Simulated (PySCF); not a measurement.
**MgNH2Cl (SMILES [NH2][Mg][Cl]) at r2SCAN/def2-SVPD**

What is the vertical ionisation energy of MgNH2Cl at r2SCAN/def2-SVPD? The job is set up through a Python script.

The results are computed with PySCF 2.14.0.

1 further run of the same task is left out (set aside as unsound or not needed).

### Step 1. Starting point

The species is MgNH2Cl (5 atoms), meant as a singlet with charge 0. As SMILES, `[NH2][Mg][Cl]`. The coordinates come from a PBE0-D4/def2-TZVP relaxation.

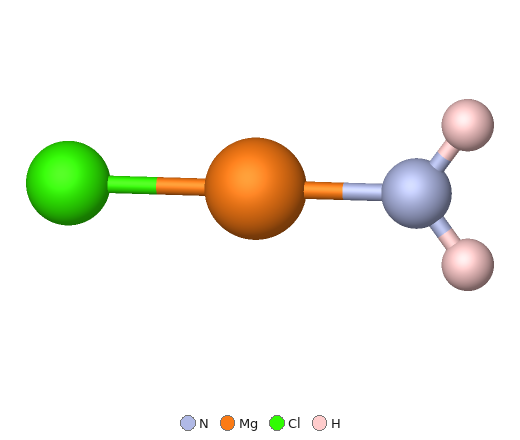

Viewed from a chosen angle; nitrogen light blue, magnesium orange, chlorine green, hydrogen pink.

### Step 2. The energy at r2SCAN/def2-SVPD

Input file run.py:

```python
# [NH2][Mg][Cl]
from pyscf import gto, dft

mol = gto.M(
    atom=[
    ('N', (-0.617700, 0.544600, -0.444600)),
    ('Mg', (0.624500, -0.561800, 0.418000)),
    ('Cl', (2.072300, -1.850800, 1.423300)),
    ('H', (-0.787700, 1.519100, -0.248100)),
    ('H', (-1.241500, 0.275300, -1.190000)),
],
    max_memory=1860,
    verbose=3,
    basis='def2-svpd',
)

mf = dft.RKS(mol)
mf.xc = 'r2scan'
mf.conv_tol = 1e-10
mf.grids.level = 5
mf.kernel()
if not mf.converged:
    mf = mf.newton().run(mf.mo_coeff, mf.mo_occ)

e_tot = mf.e_tot
print('E(%s) = %.9f' % ('R2SCAN', e_tot))
```

The run is started by

```
$ OMP_NUM_THREADS=1 python run.py
```

Log:

```text
converged SCF energy = -716.000122957623
E(R2SCAN) = -716.000122958
```

It took 20 s on 1 thread of Arm Neoverse V2, shared host; peak memory 0.46 GiB.

### Step 3. The doublet cation, same level

Input file run.py:

```python
from pyscf import gto, dft

mol = gto.Mole()
mol.atom = '''
N   -0.617700   0.544600  -0.444600
Mg   0.624500  -0.561800   0.418000
Cl   2.072300  -1.850800   1.423300
H   -0.787700   1.519100  -0.248100
H   -1.241500   0.275300  -1.190000
'''
mol.charge = 1
mol.verbose = 3
mol.basis = 'def2-svpd'
mol.spin = 1
mol.max_memory = 1860
mol.build()

ks = dft.UKS(mol, xc='r2scan')
ks.conv_tol = 1e-10
ks.grids.level = 5
ks.kernel()
if not ks.converged:
    ks = ks.newton().run(ks.mo_coeff, ks.mo_occ)

e_final = ks.e_tot
print('Final energy', e_final)
```

The run is started by

```
$ OMP_NUM_THREADS=1 python run.py
```

Log:

```text
WARN: HOMO -0.317639878817918 >= LUMO -0.31763987881792

WARN: HOMO -0.353349682200178 >= LUMO -0.352821966960275

SCF not converged.
SCF energy = -715.667928527388 after 50 cycles  <S^2> = 0.75643571  2S+1 = 2.0064254
converged SCF energy = -715.667928544607  <S^2> = 0.75643187  2S+1 = 2.0064216
Final energy -715.6679285446066
```

It took 85 s on 1 thread of Arm Neoverse V2, shared host; peak memory 0.73 GiB.

### Step 4. Results

At r2SCAN/def2-SVPD:

| quantity | value |
| --- | --- |
| singlet MgNH2Cl: total energy | -716.00012 Eh |
| singlet MgNH2Cl: dipole moment | 2.33 D |
| singlet MgNH2Cl: HOMO energy | -5.62 eV |
| singlet MgNH2Cl: LUMO energy | -1.44 eV |
| singlet MgNH2Cl: HOMO–LUMO gap | 4.18 eV |
| doublet cation: total energy | -715.66793 Eh |
| doublet cation: HOMO energy (highest over α and β) | -12.34 eV |
| doublet cation: LUMO energy (lowest over α and β) | -12.10 eV |
| doublet cation: ⟨S²⟩ | 0.756 |
| vertical ionisation energy (to the doublet cation) | 9.039 eV |

**Reading.** Removing an electron at fixed nuclei costs 9.04 eV (208 kcal/mol). The negative HOMO energy of the first species, 5.62 eV, lies 3.42 eV below that difference. Mulliken charges (doublet cation) run from -0.45 on Cl3 to +1.61 on Mg2; in a basis this large or diffuse they mean little.
